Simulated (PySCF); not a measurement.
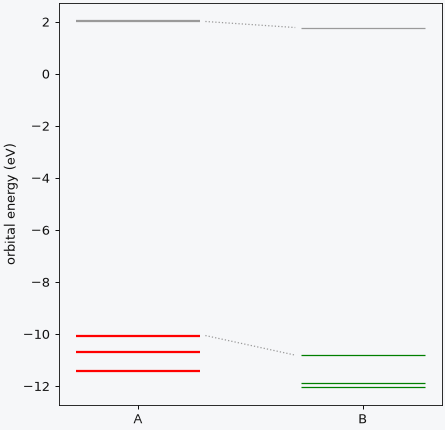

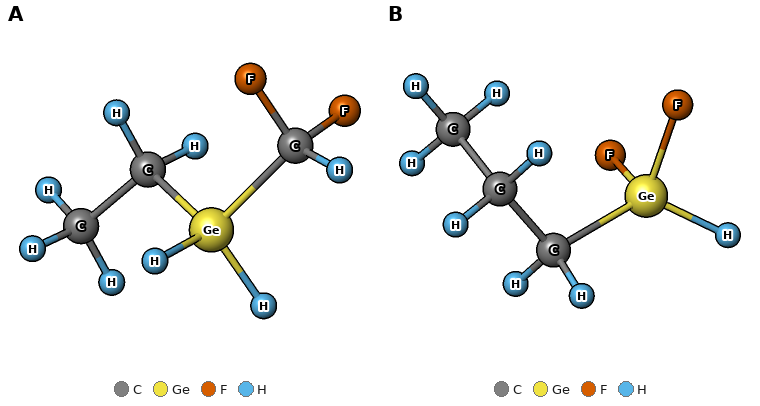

Related molecules: A is C₃H₈F₂Ge, SMILES C[CH2][GeH2][CH](F)F, singlet; B is C₃H₈F₂Ge, SMILES CC[CH2][GeH]([F])[F], singlet. Frontier orbital energies, ωB97X-D/def2-SVPD, PySCF, at a GFN2-xTB geometry (no frequency check); drawn are at most three filled levels and, in grey, the LUMO with any level within 0.03 eV of it; dotted lines join the HOMOs and the LUMOs.

Question: What does the change do to the frontier levels?

Answer: From A to B the HOMO falls by 0.75 eV and the LUMO falls by 0.23 eV, so the separation goes from 12.07 to 12.59 eV.

Caveats, for all or some of the runs: empty levels above zero depend strongly on the basis; one conformer of a flexible molecule; the tight-binding geometry is rougher than a DFT one and adds to the error.

Time and hardware: of two timed runs behind this (TDDFT wB97X-D/def2-SVPD; inputs of 14 atoms), the shorter needed 53 s of wall time and the longer 58 s, on one thread of Arm Neoverse V1. The hosts were shared with other jobs, which can slow a run.
